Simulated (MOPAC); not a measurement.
# Energy and gradient calculation of CH6AlNO2

- system: CH6AlNO2, SMILES C[O][Al]([NH2])[OH]
- method: PM7, closed shell, dispersion built in (MOPAC 23.2.5)

The geometry comes from this level: GFN2-xTB.

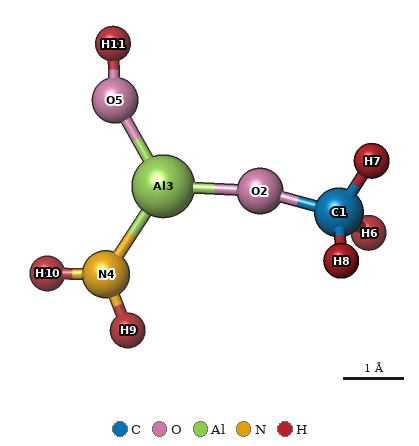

Figure 1. The structure (ball-and-stick view, seen at a tilt; atoms are numbered from 1 in the order of the input). Sticks mark near contacts. Bond lengths as drawn: Al–N 1.78 Å, Al–O 1.65 Å, C–H 1.09 Å, C–O 1.39 Å, H–N 1.01 Å and H–O 0.95 Å.

Input (job.mop)
```
PM7 1SCF DISP GRADIENTS BONDS AUX(PRECISION=9) THREADS=1
CH6AlNO2, PM7

C -1.583600 1 1.232100 1 -0.739710 1
O -0.665520 1 0.495700 1 0.003290 1
Al 0.564010 1 -0.450740 1 0.571880 1
N 1.712790 1 -1.235440 1 -0.532910 1
O 0.792510 1 -0.708460 1 2.184120 1
H -2.283020 1 0.563940 1 -1.249890 1
H -2.150400 1 1.894600 1 -0.078020 1
H -1.071760 1 1.840430 1 -1.490610 1
H 1.667730 1 -1.210600 1 -1.538280 1
H 2.455050 1 -1.840000 1 -0.222700 1
H 0.562210 1 -0.581540 1 3.092820 1
```

Run as:
```bash
mopac job.mop
```

Log
```
MOPAC v23.2.5
PM7 CALCULATION RESULTS

 *  PM7        - The PM7 Hamiltonian to be used
 *  1SCF       - DO 1 SCF AND THEN STOP
 *  THREADS=1  - MULTI-THREADING NOT USED
 *  AUX        - OUTPUT AUXILIARY INFORMATION
 *  GRADIENTS  - ALL GRADIENTS TO BE PRINTED
 *  DISP       - PRINT DISPERSION AND HYDROGEN BOND ENERGIES
 *  BONDS      - FINAL BOND-ORDER MATRIX TO BE PRINTED
PM7 1SCF DISP GRADIENTS BONDS AUX(PRECISION=9) THREADS=1
 CH6AlNO2, PM7

   ATOM   CHEMICAL          X               Y               Z
  NUMBER   SYMBOL      (ANGSTROMS)     (ANGSTROMS)     (ANGSTROMS)

     1       C         -1.58360000  *   1.23210000  *  -0.73971000  *
     2       O         -0.66552000  *   0.49570000  *   0.00329000  *
     3      Al          0.56401000  *  -0.45074000  *   0.57188000  *
     4       N          1.71279000  *  -1.23544000  *  -0.53291000  *
     5       O          0.79251000  *  -0.70846000  *   2.18412000  *
     6       H         -2.28302000  *   0.56394000  *  -1.24989000  *
     7       H         -2.15040000  *   1.89460000  *  -0.07802000  *
     8       H         -1.07176000  *   1.84043000  *  -1.49061000  *
     9       H          1.66773000  *  -1.21060000  *  -1.53828000  *
    10       H          2.45505000  *  -1.84000000  *  -0.22270000  *
    11       H          0.56221000  *  -0.58154000  *   3.09282000  *

          CARTESIAN COORDINATES

    NO.       ATOM           X           Y           Z

     1         C         -1.5836      1.2321     -0.7397
     2         O         -0.6655      0.4957      0.0033
     3        Al          0.5640     -0.4507      0.5719
     4         N          1.7128     -1.2354     -0.5329
     5         O          0.7925     -0.7085      2.1841
     6         H         -2.2830      0.5639     -1.2499
     7         H         -2.1504      1.8946     -0.0780
     8         H         -1.0718      1.8404     -1.4906
     9         H          1.6677     -1.2106     -1.5383
    10         H          2.4550     -1.8400     -0.2227
    11         H          0.5622     -0.5815      3.0928

           Empirical Formula: C H6 N O2 Al  =    11 atoms

      MOLECULAR POINT GROUP   :   C1

      RHF CALCULATION, NO. OF DOUBLY OCCUPIED LEVELS = 15

 -------------------------------------------------------------------------------
 PM7 1SCF DISP GRADIENTS BONDS AUX(PRECISION=9) THREADS=1
 CH6AlNO2, PM7

     1SCF WAS SPECIFIED, SO BFGS WAS NOT USED
     SCF FIELD WAS ACHIEVED

                              PM7 CALCULATION

          FINAL HEAT OF FORMATION =       -177.31889 KCAL/MOL =    -741.90222 KJ/MOL

          TOTAL ENERGY            =     -24211.67532 KCAL/MOL = ELECTRONIC ENERGY + CORE-CORE REPULSION
          ENERGY OF ATOMS         =      24034.98277 KCAL/MOL
                              SUM =       -176.69255 KCAL/MOL
          DISPERSION ENERGY       =         -0.62633 KCAL/MOL
                              SUM =       -177.31889 KCAL/MOL = FINAL HEAT OF FORMATION

          TOTAL ENERGY            =      -1049.91761 EV
          ELECTRONIC ENERGY       =      -3131.99608 EV
          CORE-CORE REPULSION     =       2082.07847 EV
          COSMO AREA              =        127.90 SQUARE ANGSTROMS
          COSMO VOLUME            =        111.29 CUBIC ANGSTROMS

          GRADIENT NORM           =        128.05053          =       38.60869 PER ATOM
          IONIZATION POTENTIAL    =         10.038086 EV
          HOMO LUMO ENERGIES (EV) =        -10.038  3.174
          NO. OF FILLED LEVELS    =         15
          MOLECULAR WEIGHT        =         91.0454         POINT GROUP:  C1

          MOLECULAR DIMENSIONS (Angstroms)

            Atom       Atom       Distance
            H    10    H     7     5.93113
            H    11    H     8     4.72765
            H     8    H     6     1.68289

          SCF CALCULATIONS        =          1

          WALL-CLOCK TIME         =      0.008 SECONDS
          COMPUTATION TIME        =      0.007 SECONDS

          LARGEST ATOMIC GRADIENTS

          Atom     Label                     Cartesian Gradients           Cartesian Coordinates       |Gradient|
                                           X          Y          Z        X          Y          Z

             3      Al                 -51.166     33.181     53.470    0.56401   -0.45074    0.57188     81.105
             5       O                  10.092     -3.722    -67.719    0.79251   -0.70846    2.18412     68.568
             2       O                  34.607    -27.695     31.256   -0.66552    0.49570    0.00329     54.236
             4       N                  28.730    -15.250    -17.550    1.71279   -1.23544   -0.53291     36.960
            11       H                 -11.535      7.670     19.578    0.56221   -0.58154    3.09282     23.983
             8       H                  -7.285      0.104      0.300   -1.07176    1.84043   -1.49061      7.292
             6       H                  -0.463      7.147     -1.023   -2.28302    0.56394   -1.24989      7.234
             7       H                  -1.552      0.211     -6.996   -2.15040    1.89460   -0.07802      7.169
             1       C                  -1.235      1.571     -6.757   -1.58360    1.23210   -0.73971      7.046
             9       H                  -1.515     -0.646     -4.095    1.66773   -1.21060   -1.53828      4.414

       FINAL  POINT  AND  DERIVATIVES

   PARAMETER     ATOM    TYPE            VALUE        GRADIENT
      1          1  C    CARTESIAN X    -1.583600     -1.234884  KCAL/ANGSTROM
      2          1  C    CARTESIAN Y     1.232100      1.570555  KCAL/ANGSTROM
      3          1  C    CARTESIAN Z    -0.739710     -6.757326  KCAL/ANGSTROM
      4          2  O    CARTESIAN X    -0.665520     34.606849  KCAL/ANGSTROM
      5          2  O    CARTESIAN Y     0.495700    -27.694839  KCAL/ANGSTROM
      6          2  O    CARTESIAN Z     0.003290     31.256173  KCAL/ANGSTROM
      7          3 Al    CARTESIAN X     0.564010    -51.165614  KCAL/ANGSTROM
      8          3 Al    CARTESIAN Y    -0.450740     33.180710  KCAL/ANGSTROM
      9          3 Al    CARTESIAN Z     0.571880     53.470298  KCAL/ANGSTROM
     10          4  N    CARTESIAN X     1.712790     28.730373  KCAL/ANGSTROM
     11          4  N    CARTESIAN Y    -1.235440    -15.249950  KCAL/ANGSTROM
     12          4  N    CARTESIAN Z    -0.532910    -17.550417  KCAL/ANGSTROM
     13          5  O    CARTESIAN X     0.792510     10.091536  KCAL/ANGSTROM
     14          5  O    CARTESIAN Y    -0.708460     -3.721839  KCAL/ANGSTROM
     15          5  O    CARTESIAN Z     2.184120    -67.719261  KCAL/ANGSTROM
     16          6  H    CARTESIAN X    -2.283020     -0.462661  KCAL/ANGSTROM
     17          6  H    CARTESIAN Y     0.563940      7.146851  KCAL/ANGSTROM
     18          6  H    CARTESIAN Z    -1.249890     -1.022743  KCAL/ANGSTROM
     19          7  H    CARTESIAN X    -2.150400     -1.552410  KCAL/ANGSTROM
     20          7  H    CARTESIAN Y     1.894600      0.211149  KCAL/ANGSTROM
     21          7  H    CARTESIAN Z    -0.078020     -6.995801  KCAL/ANGSTROM
     22          8  H    CARTESIAN X    -1.071760     -7.285084  KCAL/ANGSTROM
     23          8  H    CARTESIAN Y     1.840430      0.104024  KCAL/ANGSTROM
     24          8  H    CARTESIAN Z    -1.490610      0.300018  KCAL/ANGSTROM
     25          9  H    CARTESIAN X     1.667730     -1.514626  KCAL/ANGSTROM
     26          9  H    CARTESIAN Y    -1.210600     -0.645941  KCAL/ANGSTROM
     27          9  H    CARTESIAN Z    -1.538280     -4.095485  KCAL/ANGSTROM
     28         10  H    CARTESIAN X     2.455050      1.321809  KCAL/ANGSTROM
     29         10  H    CARTESIAN Y    -1.840000     -2.571116  KCAL/ANGSTROM
     30         10  H    CARTESIAN Z    -0.222700     -0.463103  KCAL/ANGSTROM
     31         11  H    CARTESIAN X     0.562210    -11.535288  KCAL/ANGSTROM
     32         11  H    CARTESIAN Y    -0.581540      7.670398  KCAL/ANGSTROM
     33         11  H    CARTESIAN Z     3.092820     19.577646  KCAL/ANGSTROM

   ATOM   CHEMICAL          X               Y               Z
  NUMBER   SYMBOL      (ANGSTROMS)     (ANGSTROMS)     (ANGSTROMS)

     1       C         -1.58360000  *   1.23210000  *  -0.73971000  *
     2       O         -0.66552000  *   0.49570000  *   0.00329000  *
     3      Al          0.56401000  *  -0.45074000  *   0.57188000  *
     4       N          1.71279000  *  -1.23544000  *  -0.53291000  *
     5       O          0.79251000  *  -0.70846000  *   2.18412000  *
     6       H         -2.28302000  *   0.56394000  *  -1.24989000  *
     7       H         -2.15040000  *   1.89460000  *  -0.07802000  *
     8       H         -1.07176000  *   1.84043000  *  -1.49061000  *
     9       H          1.66773000  *  -1.21060000  *  -1.53828000  *
    10       H          2.45505000  *  -1.84000000  *  -0.22270000  *
    11       H          0.56221000  *  -0.58154000  *   3.09282000  *

                             CARTESIAN COORDINATES

   1    C       -1.583600000     1.232100000    -0.739710000
   2    O       -0.665520000     0.495700000     0.003290000
   3   Al        0.564010000    -0.450740000     0.571880000
   4    N        1.712790000    -1.235440000    -0.532910000
   5    O        0.792510000    -0.708460000     2.184120000
   6    H       -2.283020000     0.563940000    -1.249890000
   7    H       -2.150400000     1.894600000    -0.078020000
   8    H       -1.071760000     1.840430000    -1.490610000
   9    H        1.667730000    -1.210600000    -1.538280000
  10    H        2.455050000    -1.840000000    -0.222700000
  11    H        0.562210000    -0.581540000     3.092820000

           Empirical Formula: C H6 N O2 Al  =    11 atoms

      MOLECULAR POINT GROUP   :   C1

                  EIGENVALUES
 -35.31919 -29.69174 -28.46793 -24.26614 -17.77510 -16.91376 -16.33943 -15.73312
 -15.49843 -13.56869 -13.43863 -13.04245 -11.61545 -11.18721 -10.03809   3.17381
   3.32998   4.19475   4.71720   5.51060   5.60497   5.60832   5.95207   6.14295
   6.48218   8.04206  20.37700  20.51569  21.42263  24.14573  24.56174

              NET ATOMIC CHARGES AND DIPOLE CONTRIBUTIONS

  ATOM NO.   TYPE          CHARGE      No. of ELECS.   s-Pop       p-Pop       d-Pop
    1          C          -0.040880        4.0409     1.06686     2.97402
    2          O          -0.517316        6.5173     1.61437     4.90295
    3         Al           0.613047        2.3870     0.20938     1.24325     0.93432
    4          N          -0.722631        5.7226     1.51051     4.21212
    5          O          -0.616902        6.6169     1.59778     5.01912
    6          H           0.114346        0.8857     0.88565
    7          H           0.115674        0.8843     0.88433
    8          H           0.114406        0.8856     0.88559
    9          H           0.275244        0.7248     0.72476
   10          H           0.281978        0.7180     0.71802
   11          H           0.383034        0.6170     0.61697
 DIPOLE           X         Y         Z       TOTAL
 POINT-CHG.    -1.141     0.798    -0.995     1.711
 HYBRID         0.156    -0.216     0.254     0.368
 SUM           -0.985     0.582    -0.741     1.364

          ATOMIC ORBITAL ELECTRON POPULATIONS

     Atom    s        px        py        pz      x^2-y^2     xz        z^2       yz        xy
    1  C   1.06686   0.95016   1.01266   1.01120
    2  O   1.61437   1.58495   1.65668   1.66132
    3 Al   0.20938   0.41194   0.39448   0.43683   0.16024   0.23132   0.20374   0.19686   0.14215
    4  N   1.51051   1.44718   1.54373   1.22121
    5  O   1.59778   1.78510   1.79823   1.43579
    6  H   0.88565
    7  H   0.88433
    8  H   0.88559
    9  H   0.72476
   10  H   0.71802
   11  H   0.61697

          BONDING CONTRIBUTION OF EACH M.O.

  1.4530  1.3808  1.3502  1.7082  1.6012  1.9402  1.8459  1.3949  1.5010  1.6571
  0.7226  1.0171  1.3020  1.0608  0.9639 -1.6569 -1.2454 -1.3205 -1.4833 -0.7988
 -1.9738 -1.8889 -1.6768 -1.8484 -1.6790 -1.7762 -0.5760 -0.5696 -0.5535 -0.8609
 -0.9908

            (VALENCIES)   BOND ORDERS

     1  C     (3.854)     6  H 0.976     8  H 0.976     7  H 0.976     2  O 0.911     3 Al 0.013

     2  O     (2.253)     3 Al 1.289     1  C 0.911     5  O 0.014     4  N 0.012

     3 Al     (3.936)     2  O 1.289     4  N 1.271     5  O 1.268    10  H 0.039     9  H 0.036     1  C 0.013

     4  N     (3.056)     3 Al 1.271     9  H 0.882    10  H 0.876     5  O 0.013     2  O 0.012

     5  O     (2.144)     3 Al 1.268    11  H 0.842     2  O 0.014     4  N 0.013

     6  H     (0.987)     1  C 0.976

     7  H     (0.987)     1  C 0.976

     8  H     (0.987)     1  C 0.976

     9  H     (0.924)     4  N 0.882     3 Al 0.036

    10  H     (0.920)     4  N 0.876     3 Al 0.039

    11  H     (0.853)     5  O 0.842

 *                    *
 * JOB ENDED NORMALLY *
 *                    *

 TOTAL JOB TIME:             0.01 SECONDS

 == MOPAC DONE ==
```

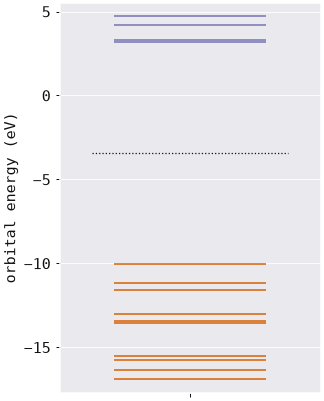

Figure 2. Orbital energies near the frontier; the dotted line parts filled from empty levels, and levels within 0.02 eV of each other stand side by side. Highest filled −10.04 eV, lowest empty 3.17 eV, 13.21 eV apart.

Results in brief

```json
{"quantity": "outcome", "value": "converged"}
{"quantity": "total energy", "value": "−38.583761 hartree"}
{"quantity": "dispersion energy", "value": "−0.000998 hartree"}
{"quantity": "heat of formation", "value": "−177.32 kcal/mol"}
{"quantity": "basis functions", "value": "31"}
{"quantity": "largest force", "value": "3.517 eV/Å"}
{"quantity": "HOMO", "value": "−10.04 eV"}
{"quantity": "LUMO", "value": "3.17 eV"}
{"quantity": "dipole moment", "value": "1.36 D"}
{"quantity": "hardware", "value": "1 thread of Intel Xeon (Granite Rapids), 64 GiB of memory available, shared host"}
{"quantity": "peak memory", "value": "0.11 GiB"}
```

Notes

MOPAC's energies along a path are heats of formation.
